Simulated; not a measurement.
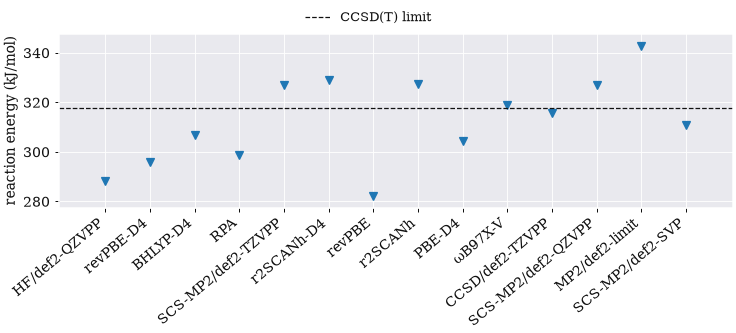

Electronic reaction energy of CH₅FGe ([CH3][GeH2][F]) → CH₃F (CF) + GeH₂ ([GeH2]) [singlet] (SMILES in brackets) at several levels (functionals in def2-TZVPP unless a basis is named), isolated molecules at PBE0-D4 triple-zeta geometries, minima by their frequencies, no zero-point or thermal terms. The line is frozen-core CCSD(T) at the basis limit (MP2 extrapolated from triple and quadruple zeta, plus CCSD(T) less MP2 in a smaller set). RPA holds a correlation term that converges slowly with the basis, so part of the distance to the limit is basis error. No dispersion term is added to revPBE and r2SCANh. The distance of SCS-MP2/def2-TZVPP, CCSD/def2-TZVPP, SCS-MP2/def2-QZVPP and SCS-MP2/def2-SVP to the limit includes basis error.

### What do zero-point energy and temperature add?

Zero-point change −11.2 kJ/mol; at 298.15 K and 1 bar the CCSD(T) limit plus thermal terms gives an enthalpy of reaction of 310.9 and a free energy of 268.9 kJ/mol (harmonic PBE0-D4 modes, ideal gas).

### What range do the values span, the line included?

From 282.3 kJ/mol (revPBE) to 342.7 kJ/mol (MP2/def2-limit).

Caveats: no scalar relativity up to krypton; outer-core shells are correlated without core-valence functions, which makes the correlated values less sure.
